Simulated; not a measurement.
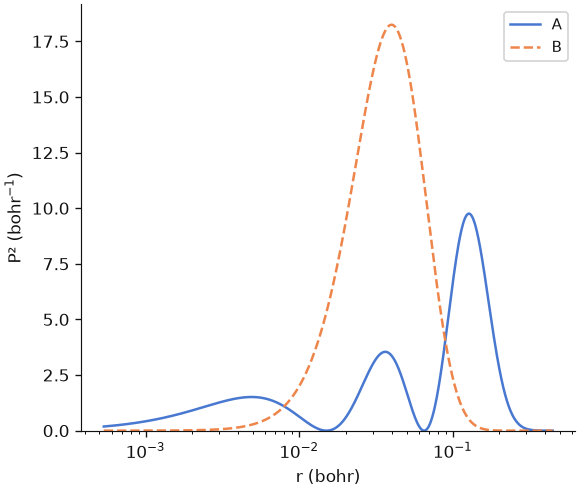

System: Pu⁷⁹⁺ (Z = 94, 15 electrons), configuration [Ne] 3s2 3p3 (high spin). Theory: scalar-relativistic Kohn-Sham, BLYP, spin-polarised, spherical densities, finite nucleus (computed with the in-house radial solver).

```
Z 94
configuration [Ne] 3s2 3p3 4s0 3d0
relativity scalar-relativistic
functional b88,lyp
spin polarised
nucleus finite rms 5.8948 fm
c 137.035999084
```

The plot shows the radial probability densities P² of 2p up and 3s up.

Q: Which curve belongs to which orbital?

Answer: A is 3s up; B is 2p up. 2p up: outer maximum at 0.0399 bohr, ⟨r⟩ = 0.0513 bohr, 0 nodes, eigenvalue −26.25 keV; 3s up: outer maximum at 0.127 bohr, ⟨r⟩ = 0.134 bohr, 2 nodes, eigenvalue −12.14 keV.

Run time: the run behind this took 0.18 s of wall time on one thread (processor not recorded).
